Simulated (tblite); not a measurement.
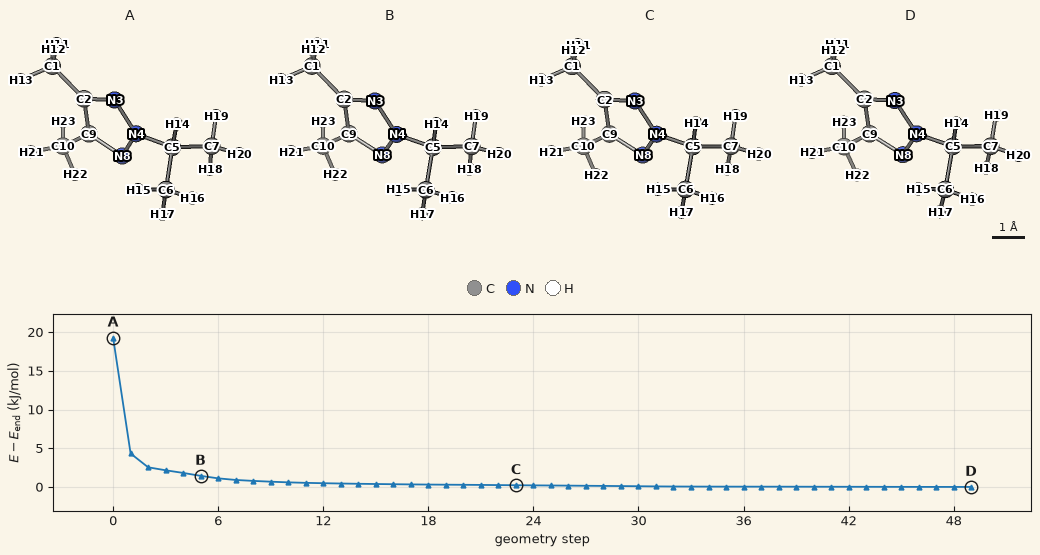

Frames of a relaxation of C₇H₁₃N₃, marked on the history of the run. The picture is a ball-and-stick view, seen from a free direction.

Method: GFN2-xTB geometry optimisation, gas phase (tblite 0.8.0). 

What happens along the run?

The largest moves after the best rigid fit, 0.13 Å, are those of H17 and H18. By element the largest moves are H 0.13 Å, N 0.07 Å, C 0.04 Å. Some distances before and after: N4–N8 1.350 → 1.312 Å, C1–C2 1.462 → 1.484 Å, C1–H13 1.111 → 1.090 Å, N3–N4 1.332 → 1.312 Å. Bond angles that change, for instance: C7–C5–H14 107.2° → 110.5°, N3–N4–N8 117.9° → 114.8°, C2–C1–H11 112.2° → 109.6°. The energy falls by 19.3 kJ/mol in 49 geometry steps. From step 0 to 5: N3 moves most (0.05 Å), energy −17.9 kJ/mol. From step 5 to 23: H atoms move most (0.07 Å), energy −1.21 kJ/mol. From step 23 to 49: H atoms move most (0.06 Å), energy −0.22 kJ/mol.
